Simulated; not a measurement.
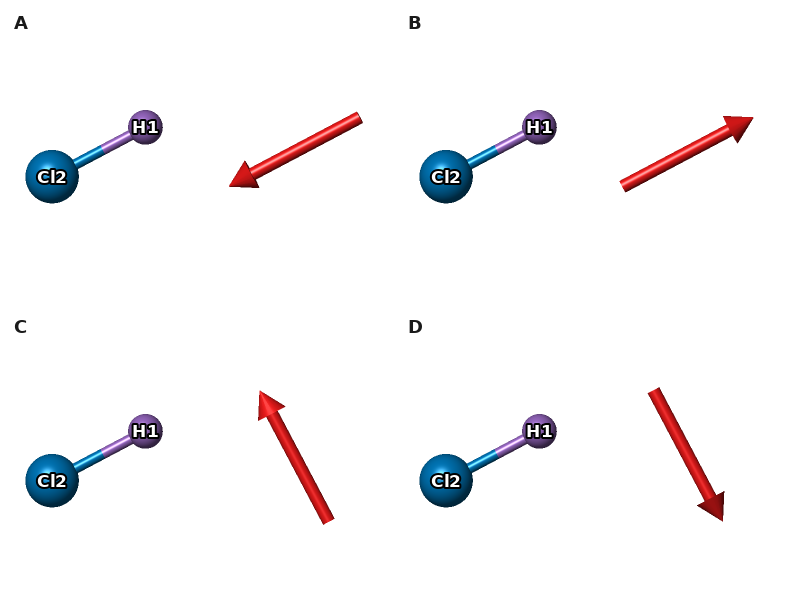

The same molecule four times, each with an arrow. The computed structure is the end point of a PBE0-D4/def2-TZVP optimisation. Properties computed with RKS PBE0-D4/def2-TZVP.

Which arrow points along the dipole moment, from the negative to the positive end?

Answer. B. The dipole moment is 1.26 D; it points from the side of Cl2 to the side of H1 (the outermost atoms at the two ends).

Time and hardware: the PBE0-D4/def2-TZVP vibrational analysis behind this (2 atoms in its input) took 0.95 s of wall time on 4 threads of Intel Xeon Platinum 8488C. The host was shared with other jobs. The program was a development build.
